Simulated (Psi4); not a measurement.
**Run report: PN, excited-state calculation**

PN (phosphorous nitride), SMILES N#P, computed with TDA (B3LYP)/6-31G, RKS (Psi4 1.11).

The run did not end well. The geometry was optimised with B3LYP/6-31G.

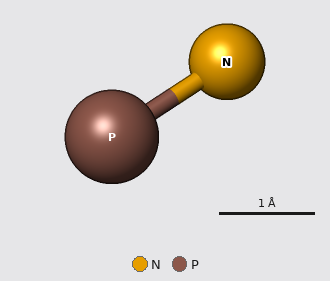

Figure 1. The structure (ball-and-stick view, seen at an oblique angle). Bond lengths as drawn: N–P 1.55 Å.

What the run reported

- outcome: not converged
- basis functions: 22
- hardware: 1 thread of Intel Xeon (Sapphire Rapids), 16 GiB of memory available, shared host
- wall time: 13 s
- peak memory: 0.21 GiB

What went wrong

The run did not converge: “psi4.driver.p4util.exceptions.TDSCFConvergenceError: Could not converge TDSCF solver (singlet excitations in irrep B2) in 60 iterations.” Its last values are not results.

The input (np.py)
```python
import psi4

psi4.set_memory('1600 MB')
psi4.set_num_threads(1)
psi4.core.set_output_file('run.log', False)

molecule = psi4.geometry("""
N
P 1 1.551832
units angstrom
""")

psi4.set_options({
    'basis': '6-31G',
    'reference': 'rks',
    'save_jk': True,
})

from psi4.driver.procrouting.response.scf_response import tdscf_excitations
E, wfn = psi4.energy("b3lyp", molecule=molecule, return_wfn=True)
states = tdscf_excitations(wfn, states=4, tda=True)
for k, s in enumerate(states, 1):
    print(f"root {k}: {s['EXCITATION ENERGY'] * 27.211386:.4f} eV  f = {s['OSCILLATOR STRENGTH (LEN)']:.4f}  {s['SYMMETRY']}")
print(f'total energy {E:.8f} hartree = {E * 27.211386:.5f} eV')
```

Launch command:
```bash
python np.py
```

The program's output
```
=> Loading Basis Set <=

    Name: 6-31G
    Role: ORBITAL
    Keyword: BASIS

         ---------------------------------------------------------
                                   SCF
                              RKS Reference
                        1 Threads,   1525 MiB Core
         ---------------------------------------------------------

  ==> Geometry <==

    Molecular point group: c2v
    Full point group: C_inf_v

    Geometry (in Angstrom), charge = 0, multiplicity = 1:

       Center              X                  Y                   Z               Mass
    ------------   -----------------  -----------------  -----------------  -----------------
         N            0.000000000000     0.000000000000    -1.068685112187    14.003074004430
         P            0.000000000000     0.000000000000     0.483146887813    30.973761998420

  Running in c2v symmetry.

  Rotational constants: A = ************  B =      0.72590  C =      0.72590 [cm^-1]
  Rotational constants: A = ************  B =  21762.02741  C =  21762.02741 [MHz]
  Nuclear repulsion =   35.805169064918125

  Charge       = 0
  Multiplicity = 1
  Electrons    = 22
  Nalpha       = 11
  Nbeta        = 11

  ==> Algorithm <==

  SCF Algorithm Type is DF.
  DIIS enabled.
  MOM disabled.
  Fractional occupation disabled.
  Guess Type is SAD.
  Energy threshold   = 1.00e-06
  Density threshold  = 1.00e-06
  Integral threshold = 1.00e-12

  ==> Primary Basis <==

  Basis Set: 6-31G
    Blend: 6-31G
    Number of shells: 12
    Number of basis functions: 22
    Number of Cartesian functions: 22
    Spherical Harmonics?: false
    Max angular momentum: 1

  ==> DFT Potential <==

   => LibXC <=

    Version 7.1.2

   => Composite Functional: B3LYP <=

    B3LYP Hyb-GGA Exchange-Correlation Functional

    Deriv               =              1
    GGA                 =           TRUE
    Meta                =          FALSE

    Exchange Hybrid     =           TRUE
    MP2 Hybrid          =          FALSE

   => Exchange Functionals <=

    0.0800   Slater exchange
    0.7200         Becke 88

   => Exact (HF) Exchange <=

    0.2000               HF

   => Correlation Functionals <=

    0.1900   Vosko, Wilk & Nusair (VWN5_RPA)
    0.8100   Lee, Yang & Parr

   => LibXC Density Thresholds  <==

    XC_HYB_GGA_XC_B3LYP:  1.00E-15

   => Molecular Quadrature <=

    Radial Scheme          =       TREUTLER
    Pruning Scheme         =           NONE
    Nuclear Scheme         =       TREUTLER

    Blocking Scheme        =         OCTREE
    BS radius alpha        =              1
    Pruning alpha          =              1
    Radial Points          =             75
    Spherical Points       =            302
    Total Points           =          42510
    Total Blocks           =            386
    Max Points             =            256
    Max Functions          =             22
    Weights Tolerance      =       1.00E-15

   => Loading Basis Set <=

    Name: (6-31G AUX)
    Role: JKFIT
    Keyword: DF_BASIS_SCF

  ==> Integral Setup <==

  DFHelper Memory: AOs need 0.001 GiB; user supplied 1.093 GiB.
  SCF_SUBTYPE=INCORE selected. In-core MEM_DF algorithm will be used.
  Using in-core AOs.

  ==> MemDFJK: Density-Fitted J/K Matrices <==

    J tasked:                   Yes
    K tasked:                   Yes
    wK tasked:                   No
    Memory [MiB]:              1119
    Algorithm:                 Core
    Schwarz Cutoff:           1E-12
    Mask sparsity (%):       0.4132
    Fitting Condition:        1E-10

   => Auxiliary Basis Set <=

  Basis Set: (6-31G AUX)
    Blend: CC-PVDZ-JKFIT
    Number of shells: 60
    Number of basis functions: 211
    Number of Cartesian functions: 211
    Spherical Harmonics?: false
    Max angular momentum: 3

  Cached 100.0% of DFT collocation blocks in 0.025 [GiB].

  Minimum eigenvalue in the overlap matrix is 4.6598620978E-02.
  Reciprocal condition number of the overlap matrix is 1.4848134080E-02.
    Using symmetric orthogonalization.

  ==> Pre-Iterations <==

  SCF Guess: Superposition of Atomic Densities via on-the-fly atomic UHF (no occupation information).

   -------------------------
    Irrep   Nso     Nmo
   -------------------------
     A1        12      12
     A2         0       0
     B1         5       5
     B2         5       5
   -------------------------
    Total      22      22
   -------------------------

  ==> Iterations <==

                           Total Energy        Delta E     RMS |[F,P]|

   @DF-RKS iter SAD:  -395.51760510879308   -3.95518e+02   0.00000e+00
   @DF-RKS iter   1:  -395.64982995767321   -1.32225e-01   6.05189e-02 DIIS/ADIIS
   @DF-RKS iter   2:  -393.78499018144151    1.86484e+00   1.13646e-01 ADIIS
   @DF-RKS iter   3:  -395.72016042689046   -1.93517e+00   5.20766e-02 DIIS/ADIIS
   @DF-RKS iter   4:  -396.00306300153295   -2.82903e-01   4.14573e-03 DIIS/ADIIS
   @DF-RKS iter   5:  -396.00432555588401   -1.26255e-03   1.38920e-03 DIIS/ADIIS
   @DF-RKS iter   6:  -396.00452355557707   -1.98000e-04   2.88832e-04 DIIS/ADIIS
   @DF-RKS iter   7:  -396.00453168902834   -8.13345e-06   2.41471e-05 DIIS
   @DF-RKS iter   8:  -396.00453174131002   -5.22817e-08   3.68862e-06 DIIS
   @DF-RKS iter   9:  -396.00453174260559   -1.29558e-09   3.13779e-07 DIIS
  Energy and wave function converged.

  ==> Post-Iterations <==

   Electrons on quadrature grid:
      Ntotal   =   21.9999993786 ; deviation = -6.214e-07

    Orbital Energies [Eh]
    ---------------------

    Doubly Occupied:

       1A1   -77.133962     2A1   -14.399619     3A1    -6.623597
       1B2    -4.783019     1B1    -4.783019     4A1    -4.781976
       5A1    -0.881544     6A1    -0.501643     2B1    -0.340322
       2B2    -0.340322     7A1    -0.327507

    Virtual:

       3B1    -0.095835     3B2    -0.095835     8A1     0.061591
       9A1     0.224682     4B1     0.282606     4B2     0.282606
      10A1     0.417178     5B1     0.725868     5B2     0.725868
      11A1     0.726011    12A1     1.129559

    Final Occupation by Irrep:
             A1    A2    B1    B2
    DOCC [     7,    0,    2,    2 ]
    NA   [     7,    0,    2,    2 ]
    NB   [     7,    0,    2,    2 ]

  @DF-RKS Final Energy:  -396.00453174260559

   => Energetics <=

    Nuclear Repulsion Energy =             35.8051690649181253
    One-Electron Energy =                -616.5465037607502836
    Two-Electron Energy =                 208.9485709071765882
    DFT Exchange-Correlation Energy =     -24.2117679539500337
    Empirical Dispersion Energy =           0.0000000000000000
    VV10 Nonlocal Energy =                  0.0000000000000000
    Total Energy =                       -396.0045317426055931

Computation Completed

Properties will be evaluated at   0.000000,   0.000000,   0.000000 [a0]

Properties computed using the SCF density matrix

 Multipole Moments:

 ------------------------------------------------------------------------------------
     Multipole            Electronic (a.u.)      Nuclear  (a.u.)        Total (a.u.)
 ------------------------------------------------------------------------------------

 L = 1.  Multiply by 2.5417464519 to convert [e a0] to [Debye]
 Dipole X            :          0.0000000            0.0000000            0.0000000
 Dipole Y            :          0.0000000            0.0000000            0.0000000
 Dipole Z            :          1.3463856           -0.4414258            0.9049599
 Magnitude           :                                                    0.9049599

 ------------------------------------------------------------------------------------

	total time  =          1 seconds =       0.02 minutes

******************************************************************************************
**********                               WARNING                                **********
**********       The names of excited state variables changed between 1.5       **********
**********     and 1.6. For a quick solution, remove the symmetry specifier     **********
**********   from the variable name. For full details, see 'Notes on Psivars'   **********
**********                        in the documentation.                         **********
******************************************************************************************

         ---------------------------------------------------------
                         TDSCF excitation energies
         ---------------------------------------------------------

  ==> Options <==

     Residual threshold  : 1.0000e-04
     Initial guess       : denominators
     Reference           : RHF
     Solver type         : TDA (Davidson)

  ==> Requested Excitations <==

      1 singlet states with A1 symmetry
      1 singlet states with A2 symmetry
      1 singlet states with B1 symmetry
      1 singlet states with B2 symmetry

  ==> Seeking the lowest 1 singlet states with A1 symmetry

                         Generalized Davidson Solver

  ==> Options <==

    Max number of iterations        = 60
    Eigenvector tolerance           = 1.0000e-04
    Max number of expansion vectors = 200

  => Iterations <=
                           Max[D[value]]     Max[|R|]   # vectors
  DavidsonSolver iter   1:   1.88803e-01  1.31527e-02      4
  DavidsonSolver iter   2:   2.25109e-04  3.09542e-04      5
  DavidsonSolver iter   3:   5.52428e-08  2.09302e-05      6      Converged

  ==> Seeking the lowest 1 singlet states with A2 symmetry

                         Generalized Davidson Solver

  ==> Options <==

    Max number of iterations        = 60
    Eigenvector tolerance           = 1.0000e-04
    Max number of expansion vectors = 200

  => Iterations <=
                           Max[D[value]]     Max[|R|]   # vectors
  DavidsonSolver iter   1:   2.44487e-01  9.14712e-14      4      Converged

  ==> Seeking the lowest 1 singlet states with B1 symmetry

                         Generalized Davidson Solver

  ==> Options <==

    Max number of iterations        = 60
    Eigenvector tolerance           = 1.0000e-04
    Max number of expansion vectors = 200

  => Iterations <=
                           Max[D[value]]     Max[|R|]   # vectors
  DavidsonSolver iter   1:   1.85759e-01  4.56524e-02      4
  DavidsonSolver iter   2:   2.80919e-03  3.51221e-03      5
  DavidsonSolver iter   3:   5.93642e-06  2.38774e-04      6
  DavidsonSolver iter   4:   6.74222e-09  4.94827e-06      7      Converged

  ==> Seeking the lowest 1 singlet states with B2 symmetry

                         Generalized Davidson Solver

  ==> Options <==

    Max number of iterations        = 60
    Eigenvector tolerance           = 1.0000e-04
    Max number of expansion vectors = 200

  => Iterations <=
                           Max[D[value]]     Max[|R|]   # vectors
  DavidsonSolver iter   1:   1.85793e-01  4.56570e-02      4
  DavidsonSolver iter   2:   2.79790e-03  3.70002e-03      5
  DavidsonSolver iter   3:   8.19045e-06  3.83608e-04      6
  DavidsonSolver iter   4:   1.81984e-08  3.61070e-04      7
  DavidsonSolver iter   5:   1.17021e-11  3.60990e-04      8
  DavidsonSolver iter   6:   2.14817e-12  3.60972e-04      9
  DavidsonSolver iter   7:   3.15636e-13  3.60971e-04     10
  DavidsonSolver iter   8:   0.00000e+00  3.60971e-04     10
  DavidsonSolver iter   9:   0.00000e+00  3.60971e-04     10
  DavidsonSolver iter  10:   0.00000e+00  3.60971e-04     10
  DavidsonSolver iter  11:   0.00000e+00  3.60971e-04     10
  DavidsonSolver iter  12:   0.00000e+00  3.60971e-04     10
  DavidsonSolver iter  13:   0.00000e+00  3.60971e-04     10
  DavidsonSolver iter  14:   0.00000e+00  3.60971e-04     10
  DavidsonSolver iter  15:   0.00000e+00  3.60971e-04     10
  DavidsonSolver iter  16:   0.00000e+00  3.60971e-04     10
  DavidsonSolver iter  17:   0.00000e+00  3.60971e-04     10
  DavidsonSolver iter  18:   0.00000e+00  3.60971e-04     10
  DavidsonSolver iter  19:   0.00000e+00  3.60971e-04     10
  DavidsonSolver iter  20:   0.00000e+00  3.60971e-04     10
  DavidsonSolver iter  21:   0.00000e+00  3.60971e-04     10
  DavidsonSolver iter  22:   0.00000e+00  3.60971e-04     10
  DavidsonSolver iter  23:   0.00000e+00  3.60971e-04     10
  DavidsonSolver iter  24:   0.00000e+00  3.60971e-04     10
  DavidsonSolver iter  25:   0.00000e+00  3.60971e-04     10
  DavidsonSolver iter  26:   0.00000e+00  3.60971e-04     10
  DavidsonSolver iter  27:   0.00000e+00  3.60971e-04     10
  DavidsonSolver iter  28:   0.00000e+00  3.60971e-04     10
  DavidsonSolver iter  29:   0.00000e+00  3.60971e-04     10
  DavidsonSolver iter  30:   0.00000e+00  3.60971e-04     10
  DavidsonSolver iter  31:   0.00000e+00  3.60971e-04     10
  DavidsonSolver iter  32:   0.00000e+00  3.60971e-04     10
  DavidsonSolver iter  33:   0.00000e+00  3.60971e-04     10
  DavidsonSolver iter  34:   0.00000e+00  3.60971e-04     10
  DavidsonSolver iter  35:   0.00000e+00  3.60971e-04     10
  DavidsonSolver iter  36:   0.00000e+00  3.60971e-04     10
  DavidsonSolver iter  37:   0.00000e+00  3.60971e-04     10
  DavidsonSolver iter  38:   0.00000e+00  3.60971e-04     10
  DavidsonSolver iter  39:   0.00000e+00  3.60971e-04     10
  DavidsonSolver iter  40:   0.00000e+00  3.60971e-04     10
  DavidsonSolver iter  41:   0.00000e+00  3.60971e-04     10
  DavidsonSolver iter  42:   0.00000e+00  3.60971e-04     10
  DavidsonSolver iter  43:   0.00000e+00  3.60971e-04     10
  DavidsonSolver iter  44:   0.00000e+00  3.60971e-04     10
  DavidsonSolver iter  45:   0.00000e+00  3.60971e-04     10
  DavidsonSolver iter  46:   0.00000e+00  3.60971e-04     10
  DavidsonSolver iter  47:   0.00000e+00  3.60971e-04     10
  DavidsonSolver iter  48:   0.00000e+00  3.60971e-04     10
  DavidsonSolver iter  49:   0.00000e+00  3.60971e-04     10
  DavidsonSolver iter  50:   0.00000e+00  3.60971e-04     10
  DavidsonSolver iter  51:   0.00000e+00  3.60971e-04     10
  DavidsonSolver iter  52:   0.00000e+00  3.60971e-04     10
  DavidsonSolver iter  53:   0.00000e+00  3.60971e-04     10
  DavidsonSolver iter  54:   0.00000e+00  3.60971e-04     10
  DavidsonSolver iter  55:   0.00000e+00  3.60971e-04     10
  DavidsonSolver iter  56:   0.00000e+00  3.60971e-04     10
  DavidsonSolver iter  57:   0.00000e+00  3.60971e-04     10
  DavidsonSolver iter  58:   0.00000e+00  3.60971e-04     10
  DavidsonSolver iter  59:   0.00000e+00  3.60971e-04     10
  DavidsonSolver iter  60:   0.00000e+00  3.60971e-04     10

PsiException: Could not converge TDSCF solver (singlet excitations in irrep B2) in 60 iterations.

==> Convergence statistics from last iteration <==

  Excitation Energy      D[value]        |R|
-------------------- --------------- ---------------
      0.182987         0.00000e+00     3.60971e-04
```

Standard output
```
Traceback (most recent call last):
  [frames left out]
psi4.driver.p4util.exceptions.TDSCFConvergenceError: Could not converge TDSCF solver (singlet excitations in irrep B2) in 60 iterations.

==> Convergence statistics from last iteration <==

  Excitation Energy      D[value]        |R|
-------------------- --------------- ---------------
      0.182987         0.00000e+00     3.60971e-04
```
